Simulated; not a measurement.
## BiCl3 (model cell, started as ReO3 type): following an unstable mode

Wanted: the energy along a soft mode of BiCl3 (model cell, started as ReO3 type) and the structure at the end.

Main program and level: unnamed code; DFT PBE, scalar-relativistic, plane waves, PAW.

The structure was built from a prototype and need not be the compound's stable phase.

## 1. The starting structure

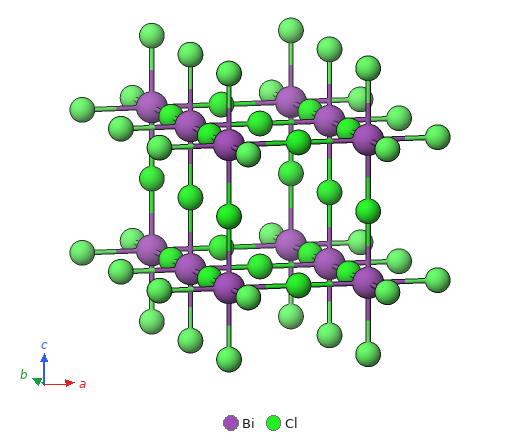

The cell as given, slightly off an axis (bismuth purple, chlorine green). 1×2×1 cells are drawn. Some periodic images of atoms are drawn too.

## 2. Phonons on a q mesh

The cell comes from relaxations at this level that are not shown. Stability and thermal properties need the whole zone. Linear response on a 2×2×2 q mesh gives force constants as far as a supercell of that size would, and the tensors from the zone-centre run are typed in so that the long-range dipole term is interpolated apart.

Input file input.yaml:

```yaml
crystal:
  lattice:
    - [5.4453001121, 0.0, 0.0]
    - [0.0, 5.4453001121, 0.0]
    - [0.0, 0.0, 5.4453001121]
  atoms:
    - { symbol: Bi, position: [0.0, 0.0, 0.0] }
    - { symbol: Cl, position: [0.5, 0.0, 0.0] }
    - { symbol: Cl, position: [0.0, 0.5, 0.0] }
    - { symbol: Cl, position: [0.0, 0.0, 0.5] }
kpoints:
  mp_grid: { grid: [4, 4, 4] }
hamiltonian:
  xc: pbe
scf:
  occupations: { method: fixed }
output:
  eigenvalues: true
phonons:
  method: dfpt
  qmesh: [2, 2, 2]
  temperatures: { t_max: 1000, t_step: 50 }
  qpath:
    path:
      - [[0.0, 0.0, 0.0], [0.0, 0.5, 0.0], [0.5, 0.5, 0.0], [0.0, 0.0, 0.0], [0.5, 0.5, 0.5], [0.0, 0.5, 0.0]]
      - [[0.5, 0.5, 0.5], [0.5, 0.5, 0.0]]
    npoints: 10
  non_analytic_term:
    high_frequency_dielectric_tensor: [[5.2808, 0.0, 0.0], [0.0, 5.2808, 0.0], [0.0, 0.0, 5.2808]]
    born_effective_charges:
      - { species: Bi, tensor: [[6.6036, 0.0, 0.0], [0.0, 6.6036, 0.0], [0.0, 0.0, 6.6036]] }
      - { species: Cl, tensor: [[-5.8668, 0.0, 0.0], [0.0, -0.3684, 0.0], [0.0, 0.0, -0.3684]] }
      - { species: Cl, tensor: [[-0.3684, 0.0, 0.0], [0.0, -5.8668, 0.0], [0.0, 0.0, -0.3684]] }
      - { species: Cl, tensor: [[-0.3684, 0.0, 0.0], [0.0, -0.3684, 0.0], [0.0, 0.0, -5.8668]] }
    source: "zone-centre run at this cell"
```

The run is started by

```console
$ dft run input.yaml --threads 4 --pin off --max-ram 7168MiB --backend cpu --events-out ev --progress --plain --runs-dir out
```

Numbers of over 12 decimals in the logs are rounded to 6 here.

The program printed:

```text
Engine: dft, aarch64-unknown-linux-gnu
Pseudopotentials: kind: paw
Pseudopotential: Bi, paw, valence charge 15, recommended cutoff 420 eV (normal), Bi.paw
Pseudopotential: Cl, paw, valence charge 7, recommended cutoff 420 eV (normal), Cl.paw
Functional definition: PBE
  parameter kappa = 0.804
  parameter beta = 0.066725
  exchange = pbe_x(kappa = kappa, mu = beta*pi^2/3)
  correlation = pbe_c(beta = beta)
Crystal: 4 atoms, lattice volume = 161.460 Å³
Basis set: ecut = 420 eV, 3119 PW (Γ), exchange–correlation on 80×80×80 points (8 copies of the dense FFT grid, shifted against one another)
Bands: 22, of which v1, the nominal top of the filled ones, is band 18 counted from 1 (17 counted from 0)
Symmetry: 48 space group operations
k-points: 10 of 64
Non-local potential: Bi, projectors of the file, l = 0: 2, l = 1: 2, l = 2: 2, l = 3: 2
Non-local potential: Cl, projectors of the file, l = 0: 2, l = 1: 2, l = 2: 2
PAW form: soft (Blöchl's): semilocal exchange-correlation on the pseudo side does not see the compensation charge
PAW one-centre angular grid: Bi, 590 points (default); XC on 64 Gauss nodes
PAW one-centre angular grid: Cl, 110 points (default); XC on 64 Gauss nodes
Initial density: superposition of atomic densities (neutral atoms: chi_scale 0, normalization atom), corrected by the library's trained network
Initial wavefunctions: pseudopotential atomic-orbital guess
Functional: x = pbe(κ = 0.804, μ = 0.219515), c = pbe(β = 0.066725)
SCF iter   1: F=—  HF=-15638.665288 eV  |F-HF|=—  |Δ(HF+E_count)|=         —  Δρ=1.53e-3  dr2=1.14e-2  ethr=1.77e-3  ⟨swp⟩=5.2  Hψ=973  notcnv=0  defer=15
preconditioner: auto → Resta (q_TF=auto, 2.125 Å⁻¹)  ε∞=3.2  [insulator: Δε(μ)=1.310 eV  Ē_g=10.083 eV  n_scr=26 (ndim 8)  ℏωp=14.9 eV  f_vac=0.301  ε∞_Penn≈3.2  vacuum switching on, ρ_ref=7.4e-3 e/Å³]
SCF iter   2: F=—  HF=-15638.665173 eV  |F-HF|=—  |Δ(HF+E_count)|=   1.15e-4  Δρ=7.32e-4  dr2=2.67e-3  ethr=3.15e-5  ⟨swp⟩=3.0  Hψ=458  notcnv=0  defer=15
SCF iter   3: F=—  HF=-15638.666407 eV  |F-HF|=—  |Δ(HF+E_count)|=   1.23e-3  Δρ=2.43e-4  dr2=2.75e-4  ethr=7.42e-6  ⟨swp⟩=2.8  Hψ=368  notcnv=0  defer=15
SCF iter   4: F=—  HF=-15638.666322 eV  |F-HF|=—  |Δ(HF+E_count)|=   8.45e-5  Δρ=7.19e-5  dr2=1.07e-5  ethr=7.64e-7  ⟨swp⟩=2.9  Hψ=401  notcnv=0  defer=15
SCF iter   5: F=—  HF=-15638.666315 eV  |F-HF|=—  |Δ(HF+E_count)|=   7.13e-6  Δρ=1.30e-5  dr2=4.73e-7  ethr=2.97e-8  ⟨swp⟩=2.3  Hψ=300  notcnv=0  defer=14
SCF iter   6: F=—  HF=-15638.666309 eV  |F-HF|=—  |Δ(HF+E_count)|=   6.11e-6  Δρ=2.97e-6  dr2=1.11e-8  ethr=1.31e-9  ⟨swp⟩=2.0  Hψ=395  notcnv=0  defer=12
SCF iter   7: F=—  HF=-15638.666309 eV  |F-HF|=—  |Δ(HF+E_count)|=   8.59e-9  Δρ=6.58e-7  dr2=7.05e-10  ethr=3.07e-11  ⟨swp⟩=2.0  Hψ=400  notcnv=0  defer=12
SCF iter   8: F=—  HF=-15638.666309 eV  |F-HF|=—  |Δ(HF+E_count)|=  1.53e-10  Δρ=1.09e-7  dr2=2.54e-11  ethr=1.96e-12  ⟨swp⟩=2.0  Hψ=400  notcnv=0  defer=12
SCF iter   9: F=-15638.666309 eV  HF=-15638.666309 eV  |F-HF|=7.28e-12  |Δ(HF+E_count)|=  1.09e-11  Δρ=9.01e-9  dr2=1.03e-13  ethr=1.00e-12  ⟨swp⟩=10.8  Hψ=1488  notcnv=0
SCF 1 converged in 9 iterations: F = -15638.666309 eV  dr2 = 1.03e-13
  greatest PAW one-centre occupation: 0.991 electrons in one spin orbital (limit 2), on the Bi atom at site 0 (counted from 0), in its partial waves of l = 2
NSCF: frozen V_eff on 10 k-points
NSCF: frozen V_eff on 27 k-points
DFPT response loops at q = (0, 0, 0) (fractional): preconditioner auto → none (the input reference at scf.mixing.eps_inf says where Resta's filter doesn't serve); β = 0.50; Broyden in place of MSR1
NSCF: frozen V_eff on 54 k-points
DFPT response loops at q = (0, 0, -0.5) (fractional): mixed as the last ones told, above
NSCF: frozen V_eff on 54 k-points
DFPT response loops at q = (0, -0.5, -0.5) (fractional): mixed as the last ones told, above
NSCF: frozen V_eff on 54 k-points
DFPT response loops at q = (-0.5, -0.5, -0.5) (fractional): mixed as the last ones told, above
SCF converged after 9 iterations
Free energy (F): -15638.666309 eV
Harris-Foulkes:  -15638.666309 eV  (|F-HF|=7.28e-12)
Internal energy: -15638.666309 eV  (E = F + TS)
E sigma→0 (E₀):  -15638.666309 eV
Fermi energy:    0.563927 eV
--- Per-component energies (eV) ---
  E_band       = -353.951448
  E_kinetic    = 780.755504
  E_local      = -3510.196349  (includes V_loc(G=0)·N_el)
  E_nonlocal   = 649.272444
  E_hartree    = 1255.864343
  E_xc         = -471.941842
  E_vxc        = -508.838624  (∫ρ·V_xc dr)
  E_paw        = -12640.508575  (= ΣΔE_a)
  E_vpaw       = -276.672971  (= ΣTr[D̂ρ^β])
  E_aug_tail   = -0.000144  (compensation charges beyond the density's cutoff)
  E_ewald      = -1701.911690
  E_smearing   = -0.000000  (= −TS)
  E_closure    = -0.000000  (closes the sum)
  Σ components = -15638.666309   (vs F -15638.666309, Δ=0.00e0)
--- Band table (eV; the first three rows and the last of 10) ---
  k-point 0: bands = [... 14 lower, -0.9445, -0.8968, -0.8968, -0.8968, 6.1039, 6.5240, 6.5240, 6.5240]
  k-point 1: bands = [... 14 lower, -0.9902, -0.9323, -0.9156, -0.9156, 4.7441, 6.1988, 6.1988, 6.5984]
  k-point 2: bands = [... 14 lower, -0.9672, -0.9448, -0.9160, -0.9160, 2.8725, 5.9900, 5.9900, 7.6647]
  k-point 9: bands = [... 14 lower, -0.4286, -0.4286, -0.4286, 0.5639, 1.8304, 1.8304, 1.8304, 7.4442]
--- Phonons (Γ-DFPT): 3 representative perturbations + reference (Σ response iterations 9) ---
  ASR residual: 3.503e-5 → 0.000e0 eV/Å²; symmetrization residual: 1.068e-5 eV/Å²
  ASR residual per site (eV/Å²): 2.51e-5 3.50e-5 3.50e-5 3.50e-5
  Γ frequencies (cm⁻¹): -96.94 -96.94 -96.94 0.00 0.00 0.00 2.59 2.59 2.59 39.40 39.40 39.40
--- Phonons (arbitrary-q DFPT): 4 irreducible q on the 2×2×2 mesh ---
  q = [0.0000, 0.0000, 0.0000] (star 1, of the zone-centre solve; hermiticity 1.35e-5, symmetrization 9.37e-12): -96.94 -96.94 -96.94 -0.00 0.00 0.00 2.59 2.59 2.59 39.40 39.40 39.40
  q = [0.0000, 0.0000, -0.5000] (star 3, 7 solved perturbations in 171 linear systems a pass and spin channel, the states on 27 of 64 k-point pairs; hermiticity 3.10e-6, symmetrization 8.28e-13): -93.86 -93.86 16.60 16.60 28.97 38.01 38.01 40.97 40.97 44.02 118.19 272.45
  q = [0.0000, -0.5000, -0.5000] (star 3, 7 solved perturbations in 171 linear systems a pass and spin channel, the states on 27 of 64 k-point pairs; hermiticity 2.58e-6, symmetrization 8.72e-14): -90.60 -42.84 36.47 36.47 40.26 40.26 40.36 75.37 117.14 117.14 213.81 285.33
  q = [-0.5000, -0.5000, -0.5000] (star 1, 3 solved perturbations in 63 linear systems a pass and spin channel, the states on 27 of 64 k-point pairs; hermiticity 2.78e-13, symmetrization 5.78e-13): -42.98 -42.98 -42.98 74.06 74.06 74.06 118.28 118.28 118.28 212.41 212.41 295.56
  sum rule: each row above includes the acoustic sum rule's correction from the zone centre's row sums; it moved no ω² by more than (0.52 cm⁻¹)²
  mesh force constants: q→R imaginary residual 5.36e-47; ASR residual 3.503e-5 → 0.000e0 eV/Å²; symmetrization residual 4.441e-15 eV/Å²
  interpolated dispersion: 63 rows × 12 modes
  density of states and harmonic sums: on the 12×12×12 q-mesh, interpolated from the force constants of a 2×2×2 supercell (with the dipole–dipole term of supplied tensors)
  largest difference from the sums on the solved wave vectors: F 1.61e-1 eV, S 1.61e-4 and C_V 3.23e-5 eV/K
  zero-point energy: 0.053069 eV/cell   skipped modes (ω ≤ 0): 221, of them read as no rigid motion or as one in doubt: 218 (2.628e0 modes/cell left out, lowest -96.94 cm⁻¹)   left out of the sums: 2.19e-1 of the cell's modes: C_V's classical limit lies that fraction below 3 k_B per atom; for a crystal, a wire or a layer, F and S can be off by more, and a phonons.interpolated_qmesh denser along its periods is the remedy for the sampling
```

Wall time 40 s (4 threads of Arm Neoverse V2, shared host); peak memory 0.72 GiB; 2.5 min of CPU time.

Reading the cycles: dr2 is the Hartree energy of the density residual (eV), the measure of convergence; HF is the Harris–Foulkes estimate of the energy, which meets the free energy F at convergence.

A gap read on the k-mesh alone can miss the band edges.

This step gave:

```yaml
gap_on_the_k_mesh: 1.266 eV
volume_per_atom: 40.37 Å³
sum_rule_residual_before_enforcement: 3.50e-5 eV/Å²
lowest_frequency_on_the_path: -96.94 cm⁻¹
point_group: m-3m
highest_frequency_on_the_path_or_at_a_solved_wavevector: 295.6 cm⁻¹
highest_optical_mode_at_the_zone_centre_no_lo_to_term: 39.4 cm⁻¹
lowest_optical_zone_centre_mode: -96.94 cm⁻¹
lowest_mode_on_the_q_mesh_acoustic_modes_at_gamma_apart: -96.94 cm⁻¹
```

Frequencies (cm⁻¹) solved at each irreducible wavevector; negative means imaginary. Frequencies by wavevector, by row:

```csv
q in reciprocal lattice units,star,mode 1,mode 2,mode 3,mode 4,mode 10,mode 11,mode 12
0 0 0,1,-96.9,-96.9,-96.9,0,39.4,39.4,39.4
0 0 -0.5,3,-93.9,-93.9,16.6,16.6,44,118.2,272.4
0 -0.5 -0.5,3,-90.6,-42.8,36.5,36.5,117.1,213.8,285.3
-0.5 -0.5 -0.5,1,-43,-43,-43,74.1,212.4,212.4,295.6
```

Interpolated from a 2×2×2 q mesh, with the LO-TO term (at Γ the limit along the path; where Γ stands inside the path, tables give the limit on arrival). Phonon branches along the path, in cm⁻¹:

| point | branch 1 | branch 2 | branch 3 | branch 4 | branch 9 | branch 10 | branch 11 | branch 12 |
| --- | --- | --- | --- | --- | --- | --- | --- | --- |
| Γ | -97 | -97 | 0 | 0 | 33 | 39 | 39 | 244 |
| X | -94 | -94 | 17 | 17 | 41 | 44 | 118 | 272 |
| M | -91 | -43 | 36 | 36 | 117 | 117 | 214 | 285 |
| Γ | -97 | -97 | 0 | 0 | 33 | 39 | 39 | 244 |
| R | -43 | -43 | -43 | 74 | 118 | 212 | 212 | 296 |
| X | -94 | -94 | 17 | 17 | 41 | 44 | 118 | 272 |
| jump to R | -43 | -43 | -43 | 74 | 118 | 212 | 212 | 296 |
| M | -91 | -43 | 36 | 36 | 117 | 117 | 214 | 285 |

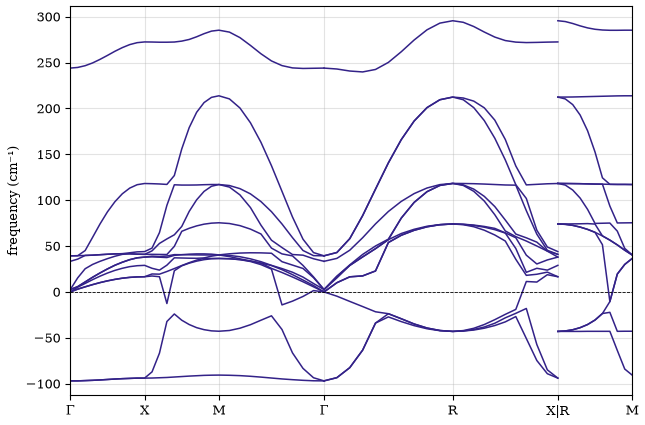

Phonon branches along the path.

Symmetry leaves 4 wavevectors to solve. The lowest mode among them, the acoustic zeros apart, lies at Γ and is imaginary, 96.9i cm⁻¹, so the energy falls along it.

## 3. The mode frozen in, largest atomic shift 0 Å

The mode followed lies at q = (0, 0, -0.5) with frequency 93.9i cm⁻¹ and is 2-fold degenerate, one of the unstable modes though not the softest. At small amplitude the distorted cell has space group no. 63 by a symmetry search on the positions. The undistorted cell that holds it gives the zero of energy on the same k mesh.

System of this step: BiCl3 (model cell, started as ReO3 type). Symmetry: Pm-3m, No. 221, cubic system. The conventional cell has a = 5.445 Å, b = 5.445 Å, c = 5.445 Å, α = 90.00°, β = 90.00°, γ = 90.00°. Nearest to Bi lie 6 Cl at 2.72 Å. Cl has 2 Bi at 2.72 Å nearest. Nearest to Cl lie 2 Bi at 2.72 Å. Farther neighbours and most contacts between anions are not listed.

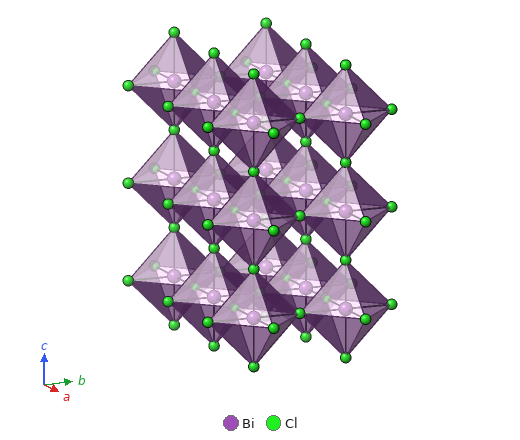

The cell of this step (bismuth purple, chlorine green). 2×1×1 cells are drawn. Some periodic images of atoms are drawn too.

Input file input.yaml:

```yaml
crystal:
  lattice:
    - [5.4453001121, 0.0, 0.0]
    - [0.0, 5.4453001121, 0.0]
    - [0.0, 0.0, 10.8906002242]
  atoms:
    - { symbol: Bi, position: [0.0, 0.0, 0.0] }
    - { symbol: Bi, position: [0.0, 0.0, 0.5] }
    - { symbol: Cl, position: [0.5, 0.0, 0.0] }
    - { symbol: Cl, position: [0.5, 0.0, 0.5] }
    - { symbol: Cl, position: [0.0, 0.5, 0.0] }
    - { symbol: Cl, position: [0.0, 0.5, 0.5] }
    - { symbol: Cl, position: [0.0, 0.0, 0.25] }
    - { symbol: Cl, position: [0.0, 0.0, 0.75] }
kpoints:
  mp_grid: { grid: [6, 6, 4] }
hamiltonian:
  xc: pbe
scf:
  occupations: { method: gaussian, width: 0.02 }
output:
  forces: true
  stress: true
  eigenvalues: true
```

The program printed:

```text
[...]
Crystal: 8 atoms, lattice volume = 322.920 Å³
Basis set: ecut = 420 eV, 6297 PW (Γ), exchange–correlation on 80×80×150 points (8 copies of the dense FFT grid, shifted against one another)
Bands: 44, of which v1, the nominal top of the filled ones, is band 36 counted from 1 (35 counted from 0)
Symmetry: 32 space group operations
[...]
k-points: 30 of 144
[...]
k-point 0: bands = [... 32 lower, -0.9236, -0.9057, -0.9057, -0.9040, 2.8795, 5.9924, 5.9924, 6.1016, ... 3 higher]
  k-point 1: bands = [... 32 lower, -0.9239, -0.9156, -0.9156, -0.9145, 3.4860, 5.9387, 6.0468, 6.0468, ... 3 higher]
  k-point 2: bands = [... 32 lower, -0.9232, -0.9232, -0.9232, -0.9232, 4.7478, 4.7478, 6.2017, 6.2017, ... 3 higher]
  k-point 29: bands = [... 32 lower, -0.4380, -0.4380, -0.0721, -0.0721, 2.1285, 2.1285, 2.1285, 2.1285, ... 3 higher]
[key lines of the parts left out:]
SCF converged after 6 iterations
Free energy (F): -31277.430040 eV
Fermi energy:    1.198440 eV
P = ⅓ Tr σ = -0.1457 GPa (-1.457 kbar)
```

It took 4.3 s on 4 threads; peak memory 0.84 GiB; 17 s of CPU time.

Numbers from this step:

```yaml
pressure: -0.1457 GPa
gap_on_the_k_mesh: 1.280 eV
energy_from_the_undistorted_cell: 0 meV/atom
```

At this level the gap is 1.28 eV on the k-mesh of the self-consistent run, which can miss the band edges.

## 4. The mode frozen in, largest atomic shift 0.08 Å

The atoms are moved along the unstable eigenvector, the largest shift by 0.08 Å, with the cell fixed.

input.yaml, the sections that differ from step 3:

```yaml
crystal:
  lattice:
    - [5.4453001121, 0.0, 0.0]
    - [0.0, 5.4453001121, 0.0]
    - [0.0, 0.0, 10.8906002242]
  atoms:
    - { symbol: Bi, position: [0.0035058694, 0.0035058694, 0.0] }
    - { symbol: Bi, position: [-0.0035058694, -0.0035058694, 0.5] }
    - { symbol: Cl, position: [0.4856834513, -0.0032982754, 0.0] }
    - { symbol: Cl, position: [0.5143165487, 0.0032982754, 0.5] }
    - { symbol: Cl, position: [-0.0032982754, 0.4856834513, 0.0] }
    - { symbol: Cl, position: [0.0032982754, 0.5143165487, 0.5] }
    - { symbol: Cl, position: [0.0, 0.0, 0.25] }
    - { symbol: Cl, position: [0.0, 0.0, 0.75] }
# kpoints, hamiltonian, scf, output: as in step 3
```

The program printed:

```text
[...]
Crystal: 8 atoms, lattice volume = 322.920 Å³
Basis set: ecut = 420 eV, 6297 PW (Γ), exchange–correlation on 80×80×150 points (8 copies of the dense FFT grid, shifted against one another)
Bands: 44, of which v1, the nominal top of the filled ones, is band 36 counted from 1 (35 counted from 0)
Symmetry: 8 space group operations
[...]
k-points: 39 of 144
[...]
k-point 0: bands = [... 32 lower, -0.9213, -0.9006, -0.9005, -0.8670, 2.9112, 6.0291, 6.0489, 6.0962, ... 3 higher]
  k-point 1: bands = [... 32 lower, -0.9457, -0.9210, -0.9130, -0.9093, 3.5164, 5.9551, 6.0885, 6.1036, ... 3 higher]
  k-point 2: bands = [... 32 lower, -0.9419, -0.9419, -0.9230, -0.9230, 4.7753, 4.7753, 6.2386, 6.2386, ... 3 higher]
  k-point 38: bands = [... 32 lower, -0.4647, -0.4647, -0.0902, -0.0902, 2.2228, 2.2228, 2.2268, 2.2268, ... 3 higher]
[key lines of the parts left out:]
SCF converged after 6 iterations
Free energy (F): -31277.438319 eV
Fermi energy:    1.220539 eV
P = ⅓ Tr σ = 0.1226 GPa (1.226 kbar)
```

It took 5.8 s on 4 threads; peak memory 0.9 GiB; 23 s of CPU time.

Numbers from this step:

* pressure: 0.1226 GPa
* gap on the k-mesh: 1.327 eV
* energy from the undistorted cell: -1.035 meV/atom

The energy, extrapolated to zero smearing, is -1.03 meV/atom against the undistorted cell.

The run ends at a pressure of 0.12 GPa, with forces up to 0.072 eV/Å.

## 5. Energy along the mode, all amplitudes (two of the runs are shown above)

An imaginary frequency means negative curvature, so the energy should fall and then rise again as anharmonic terms take over.

Numbers from this step:

| Quantity | Value |
| --- | --- |
| depth at the lowest point sampled | 1.035 meV/atom |
| largest atomic shift at that point | 0.08 Å |

Energy from the parent against largest atomic shift:

```csv
largest atomic shift (Å),energy from the parent (meV/atom)
0.0000,0
0.0400,-0.361
0.0800,-1.03
0.1400,0.11
0.2200,16.5
```

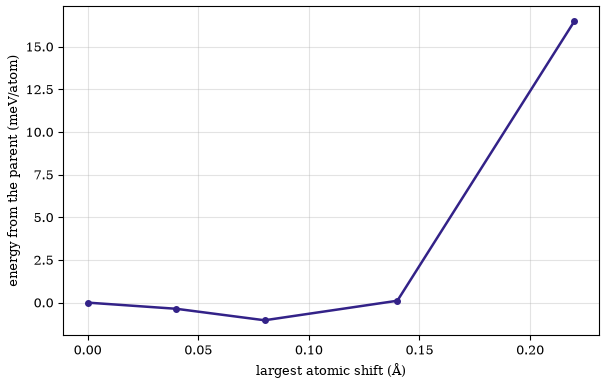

Energy from the parent, plotted against largest atomic shift.

Displacement at unit largest shift by atom:

| atom | x (Å) | y (Å) | z (Å) | size |
| --- | --- | --- | --- | --- |
| Bi1 | 0.239 | 0.239 | 0.000 | 0.338 |
| Bi2 | -0.239 | -0.239 | 0.000 | 0.338 |
| Cl3 | -0.974 | -0.225 | 0.000 | 1.000 |
| Cl4 | 0.974 | 0.225 | 0.000 | 1.000 |
| Cl5 | -0.225 | -0.974 | 0.000 | 1.000 |
| Cl6 | 0.225 | 0.974 | 0.000 | 1.000 |
| Cl7 | 0.000 | 0.000 | 0.000 | 0.000 |
| Cl8 | 0.000 | 0.000 | 0.000 | 0.000 |

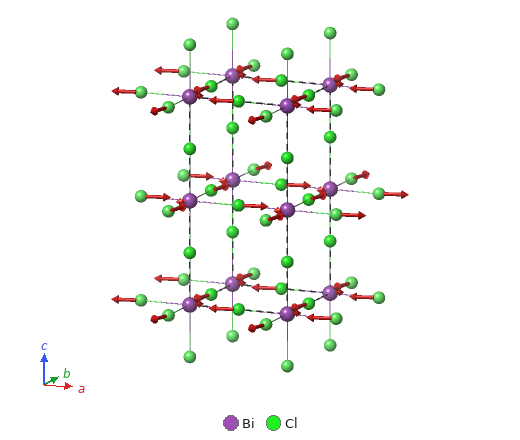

Displacement at unit largest shift as arrows, the longest 1.000 Å. Some periodic images of atoms are drawn too.

The lowest of the steps tried is at 0.08 Å, 1.03 meV/atom below the parent; the bottom of the well need not coincide with a step.

(Part 1 of 3 ends here.)

[Logs are printed without paths, hosts, clocks, repeated set-up lines and the standing remarks that a program may print on its own settings, such as how far it seeks lower states.]

[Hosts, paths, dates, database ids (printed as entryN), source tags and the programs' standing remarks are cut or masked in the printed files.]
